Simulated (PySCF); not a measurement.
# BeH2 (beryllium dihydride): levels of theory compared

Wanted: a comparison of 6 runs (B2PLYP/def2-SVP, PBE0/def2-SVP, wB97X-V/def2-SVP, CCSDTQ/def2-SVP, NEVPT2(2,2)/def2-SVP, NEVPT2(6,6)/def2-SVP) of BeH2 (beryllium dihydride). Input form: a Python script.

The results are computed with PySCF 2.14.0.

3 further runs of the same task are left out: 3 set aside as unsound or not needed.

## (1) The structure to begin with

The species is BeH2 (3 atoms), meant as a singlet with charge 0. SMILES: `[BeH2]`. Geometry: a GFN2-xTB relaxation, a rough one for these elements and not checked as a minimum.

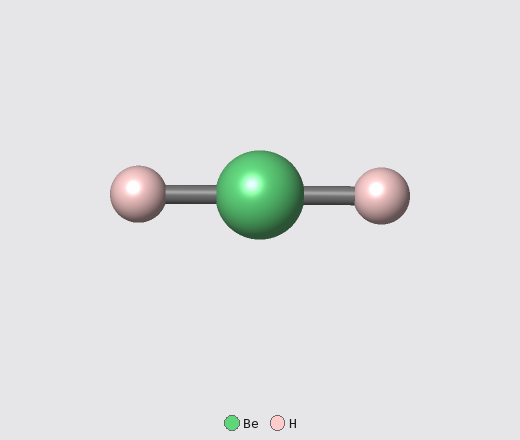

Viewed from a chosen angle; beryllium green, hydrogen pink.

## (2) The energy at B2PLYP/def2-SVP (run 1)

geometry.xyz

```xyz
3
BeH2
Be     0.000610    -0.000320     0.000290
H      0.710620     0.942160     0.493580
H     -0.711220    -0.941840    -0.493870
```

calc.py

```python
# beryllium dihydride
from pyscf import gto, dft, mp

system = gto.M(
    atom='geometry.xyz',
    max_memory=1860,
    spin=0,
    basis='def2-svp',
    verbose=4,
)

mf = dft.RKS(system)
mf.xc = '0.53*HF + 0.47*B88, 0.73*LYP'
mf.grids.level = 5
mf.conv_tol = 1e-10
mf.kernel()
if not mf.converged:
    mf = mf.newton().run(mf.mo_coeff, mf.mo_occ)

pt = mp.MP2(mf).run()
energy = mf.e_tot + 0.27 * pt.e_corr
print('PT2 part  %.8f' % (0.27 * pt.e_corr))
print(f'total energy: {energy:.8f} hartree')
```

The run is started by

```console
OMP_NUM_THREADS=1 python calc.py
```

Standard output:

```text
PySCF version 2.14.0

[... 65 lines left out ...]
converged SCF energy = -15.8474533855857
[... 1 line left out ...]
******** <class 'pyscf.mp.mp2.RMP2'> ********
nocc = 3, nmo = 19
E(RMP2) = -15.9013857613275  E_corr = -0.0539323757418162
E(SCS-RMP2) = -15.9112826858372  E_corr = -0.0638293002515436
E_corr(same-spin) = -0.0010264045830414
E_corr(oppo-spin) = -0.0529059711587748
PT2 part  -0.01456174
total energy: -15.86201513 hartree
```

Wall time 1.4 s (1 thread of Arm Neoverse V1, shared host); peak memory 0.17 GiB.

## (3) A single-point energy at PBE0/def2-SVP (run 2)

start.xyz

```xyz
3

Be     0.000610    -0.000320     0.000290
H      0.710620     0.942160     0.493580
H     -0.711220    -0.941840    -0.493870
```

calc.py

```python
from pyscf import gto, dft

mol = gto.Mole()
mol.atom = 'start.xyz'
mol.basis = 'def2-svp'
mol.verbose = 3
mol.spin = 0
mol.max_memory = 1860
mol.build()

ks = dft.RKS(mol)
ks.xc = 'pbe0'
ks.conv_tol = 1e-10
ks.grids.level = 5
ks.kernel()
if not ks.converged:
    ks = ks.newton().run(ks.mo_coeff, ks.mo_occ)

energy = ks.e_tot
print('E(%s) = %.9f' % ('PBE0', energy))
```

The run is started by

```console
OMP_NUM_THREADS=1 python calc.py
```

Standard output:

```text
converged SCF energy = -15.8531797973804
E(PBE0) = -15.853179797
```

Run time: 1.2 s. Hardware: 1 thread of Arm Neoverse V1, shared host; peak memory 0.17 GiB.

Runs 3 to 5 aren't shown in full; the table further down has their settings and results.

## (4) The energy at NEVPT2(6,6)/def2-SVP (run 6)

geometry.xyz is that of step 2.

run.py

```python
import numpy
from pyscf import gto, scf, mp, mcscf, mrpt

molecule = gto.M(
    atom='geometry.xyz',
    charge=0,
    verbose=3,
    max_memory=1860,
    basis='def2-svp',
)

myscf = scf.RHF(molecule)
myscf.conv_tol = 1e-10
myscf.kernel()
if not myscf.converged:
    myscf = myscf.newton().run(myscf.mo_coeff, myscf.mo_occ)

pt = mp.MP2(scf.addons.convert_to_uhf(myscf)).run()
noons, natorbs = mcscf.addons.make_natural_orbitals(pt)
print('natural occupations', numpy.round(noons[:40], 4))
cas = mcscf.CASSCF(myscf, 6, 6)
cas.fix_spin_(ss=0.0)
cas.natorb = True
cas.kernel(natorbs)
e_pt2 = mrpt.NEVPT(cas).kernel()
energy = cas.e_tot + e_pt2
print('E(%s) = %.9f' % ('NEVPT2', energy))
```

The run is started by

```console
OMP_NUM_THREADS=1 python run.py
```

Standard output:

```text
converged SCF energy = -15.7515218614939
E(UMP2) = -15.7961286700177  E_corr = -0.0446068085237294
E(SCS-UMP2) = -15.8043323758956  E_corr = -0.0528105144016353
natural occupations [1.9999e+00 1.9826e+00 1.9817e+00 9.3000e-03 5.1000e-03 4.2000e-03
 4.1000e-03 4.1000e-03 3.8000e-03 1.8000e-03 1.8000e-03 6.0000e-04
 6.0000e-04 3.0000e-04 2.0000e-04 1.0000e-04 0.0000e+00 0.0000e+00
 0.0000e+00]
CASSCF energy = -15.7817953754003
CASCI E = -15.7817953754003  E(CI) = -19.2978629233539  S^2 = 0.0000000
Sr    (-1)',   E = -0.00058789982582
Si    (+1)',   E = -0.00000000000000
Sijrs (0)  ,   E = 0.00000000000000
Sijr  (+1) ,   E = -0.00000000000000
Srsi  (-1) ,   E = -0.00000000000000
Srs   (-2) ,   E = -0.01605591383507
Sij   (+2) ,   E = 0.00000000000000
Sir   (0)' ,   E = -0.00000000000000
Nevpt2 Energy = -0.016643813660888
E(NEVPT2) = -15.798439189
```

Wall time 1.9 s (1 thread of Arm Neoverse V1, shared host); peak memory 0.12 GiB.

## (5) Overview of the runs

```tsv
run	level	frozen core orbitals	nlc grid	energy (Eh)	dipole moment (D) of the reference	HOMO energy (eV)	LUMO energy (eV)	wall time
1	B2PLYP/def2-SVP	0	–	-15.862015	0.00	-10.27	0.27	1.4 s
2	PBE0/def2-SVP	–	–	-15.853180	0.00	-8.94	-0.73	1.2 s
3	wB97X-V/def2-SVP	–	1	-15.885106	0.00	-11.50	1.21	4.8 s
4	CCSDTQ/def2-SVP	0	–	-15.810690	0.00	-12.41	1.91	80 s
5	NEVPT2(2,2)/def2-SVP	–	–	-15.797438	0.00	-12.41	1.91	0.97 s
6	NEVPT2(6,6)/def2-SVP	–	–	-15.798439	0.00	-12.41	1.91	1.9 s
```

## (6) What came out

| quantity | value |
| --- | --- |
| run 6: total energy | -15.79844 Eh |
| run 6: dipole moment (Hartree–Fock density) | 0.00 D |
| run 6: HOMO energy (Hartree–Fock orbitals) | -12.41 eV |
| run 6: LUMO energy (Hartree–Fock orbitals) | 1.91 eV |
| run 6: HOMO–LUMO gap (Hartree–Fock orbitals) | 14.33 eV |

**Reading.** Over runs 1, 2, 3 the HOMO–LUMO gap runs from 8.21 eV (PBE0/def2-SVP) to 12.71 eV (wB97X-V/def2-SVP). Totals of different functionals can't be ranked against each other. All runs together took 90 s, the longest 80 s.
